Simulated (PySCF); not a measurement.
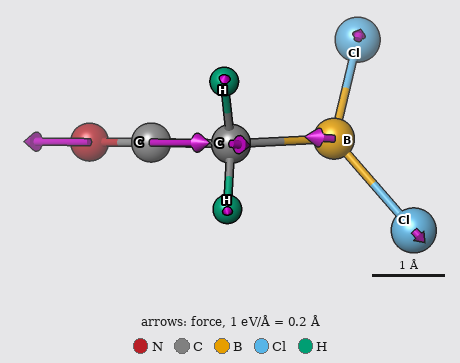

Starting geometry of C$_{2}$H$_{2}$BCl$_{2}$N with the computed forces as purple arrows. The picture is a ball-and-stick view, seen from a free direction.

The start comes from GFN2-xTB. Its atoms were then displaced at random by about 0.01 Å.

These are results of PBE0-D3(BJ)/def2-SVP geometry optimisation, gas phase (PySCF 2.14.0, density-fitted response routines), not measurements. 

> Is this structure relaxed? If not, where do the atoms go?

It isn't relaxed: the largest force vector, on the N atom, is 6.06 eV/Å. The final displacements have little in common with the starting forces (cosine between the two patterns −0.04). The energy falls by 6.55 kcal/mol in 17 geometry steps. The largest move after the best rigid fit is that of a Cl atom, 1.12 Å. Largest moves by element: Cl 1.12 Å, N 0.63 Å, H 0.58 Å, C 0.26 Å, B 0.03 Å. Some distances before and after: B–C 1.657 → 1.580 Å, B–Cl 1.696 → 1.747 Å, C–N 1.116 → 1.157 Å, C–H 1.081 → 1.105 Å. Among the angles between lasting bonds that change: C–C–B 110.5° → 116.5°, H–C–H 110.4° → 104.9°, C–B–Cl 118.7° → 122.6°. Among other motions, groups turn about B–C by about 60°.

Run time: the PBE0-D3(BJ)/def2-SVP geometry optimisation behind this (8 atoms in its input) took 1.9 min (wall time) on one thread of Arm Neoverse N1, with a peak memory of 0.43 GiB. The host was shared with other jobs, which can slow a run.
